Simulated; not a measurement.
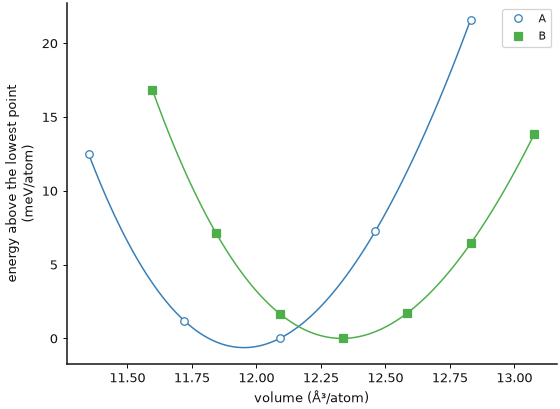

Plotted: energy above the lowest point against volume, with one curve for each functional, for BrO₂ (space group Fm-3m). The labels are replaced by letters. In alphabetical order the cases are: PBE; r2SCAN.

Method: equation of state of a cubic crystal from periodic Kohn-Sham density functional theory without spin, third-order Birch-Murnaghan fit to the free energies; pressure corrected for the finite basis (development build).

```json
{"setting": "structure type", "value": "fluorite"}
{"setting": "atoms in cell", "value": "3"}
{"setting": "space group number", "value": "225"}
{"setting": "lattice centring", "value": "face-centred primitive"}
{"setting": "occupation method", "value": "Fermi–Dirac"}
{"setting": "datasets", "value": "soft-1 PAW"}
{"setting": "density tolerance", "value": "1e-07 eV"}
{"setting": "bands", "value": "14"}
{"setting": "density cutoff ratio", "value": "4"}
{"setting": "search for lower states", "value": "default"}
```

Question: Which letter stands for which functional?

Answer: A: r2SCAN; B: PBE.

Limits of the calculation: cubic model structure, not the ambient form.
